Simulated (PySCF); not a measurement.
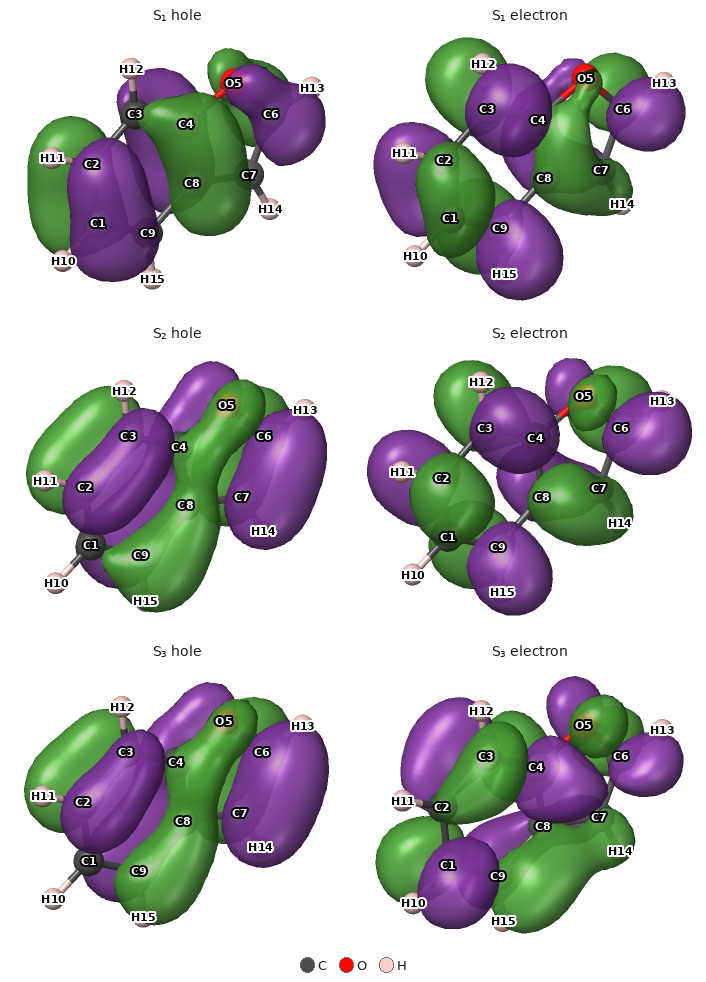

Figure. C₈H₆O, SMILES `c1ccc2occc2c1`. Leading natural transition orbitals (TDA singlet states).

PySCF calculation, LC-wPBE/def2-SVP, gas phase; geometry: GFN2-xTB. No frequency check shows the geometry to be a minimum. Without diffuse functions Rydberg states are missing, so the states' numbers hold for this basis only.

The calculation's input:

```python
import numpy as np
from pyscf import gto, scf, dft, tdscf
from pyscf.scf import atom_ks, atom_hf
from scipy.linalg import block_diag

def solve(mol, dm0=None, hcore=None):
    mf = (dft.UKS if mol.spin else dft.RKS)(mol, xc='lc_wpbe')
    mf.grids.level = 3
    mf = mf.density_fit(auxbasis='def2-universal-jkfit')
    mf.conv_tol, mf.max_cycle = 1e-8, 80
    if hcore is not None:
        mf.get_hcore = lambda *args: hcore
    mf.kernel(dm0)
    if not mf.converged:
        mf = mf.newton().run(mf.mo_coeff, mf.mo_occ, max_cycle=30)
    assert mf.converged, 'SCF not converged'
    return mf

mol = gto.M(atom='''
C      2.12463     0.68666     0.00000
C      2.09783    -0.70955     0.00000
C      0.90775    -1.40864     0.00000
C     -0.26089    -0.66288     0.00000
O     -1.53488    -1.12064     0.00000
C     -2.33273    -0.02695     0.00000
C     -1.62933     1.12847     0.00000
C     -0.25158     0.74711     0.00000
C      0.96367     1.42816     0.00000
H      3.07986     1.19057     0.00000
H      3.03048    -1.25322     0.00000
H      0.87878    -2.48652     0.00000
H     -3.39004    -0.21090     0.00000
H     -2.02406     2.12373     0.00000
H      0.98779     2.50721     0.00000
''', basis='def2-svp', charge=0, spin=0, verbose=4)
mf = solve(mol)
td = mf.TDA()
td.nstates, td.singlet, td.conv_tol = 5, True, 1e-5
td.kernel()
td.analyze()
x, y = np.array([p[0] for p in td.xy]), np.array([p[1] + 0 * p[0] for p in td.xy])
f, mu = td.oscillator_strength(), td.transition_dipole()
nto = [td.get_nto(state=i + 1, verbose=4) for i in range(len(td.e))]
# spherically averaged free atoms, for the promolecule
atm = atom_ks.get_atm_nrks(mol, xc='lc_wpbe')
pro = block_diag(*[(atm[a[0]][2] * atm[a[0]][3]) @ atm[a[0]][2].T for a in mol._atom])
np.savez('result.npz', e=td.e, f=f, ok=td.converged, w=[n[0] for n in nto], nto=[n[1] for n in nto], x=x, y=y, c=mf.mo_coeff, occ=mf.mo_occ, eps=mf.mo_energy, pro=pro, mu=mu)
```

Launched as:

```sh
OMP_NUM_THREADS=1 python input.py
```

The run took 3 min on 1 thread of Intel(R) Xeon(R) 6975P-C (Granite Rapids) (shared host), peak memory 0.84 GiB.

Q: Describe these excited states.

A: By state:
- S₁: 5.51 eV (225 nm), f = 0.035, π → π*; the leading pair carries 63 %; hole on C1 (16 %), C4 (15 %) and C2 (14 %), electron on C9 (16 %), C3 (15 %) and C1 and C2 (13 % each) (shares are of the whole state, not of the leading pair alone); their centroids lie 0.1 Å apart.
- S₂: 5.99 eV (207 nm), f = 0.194 (bright), π → π*; the leading pair carries 77 %; hole on C6, C7 and C9 (13 % each), C2 (12 %) and C3 (10 %), electron on C2 and C9 (14 % each), C3 (13 %) and C6 and C8 (12 % each) (shares are of the whole state, not of the leading pair alone); their centroids lie 0.4 Å apart.
- S₃: 7.31 eV (170 nm), f = 0.666 (bright), π → π*; the leading pair carries 62 %; hole on C6 (15 %), C7 (13 %) and C4 (11 %), electron on C4 (16 %), C1, C6 and C9 (12 % each) and C3 (11 %) (shares are of the whole state, not of the leading pair alone); their centroids lie 0.3 Å apart.
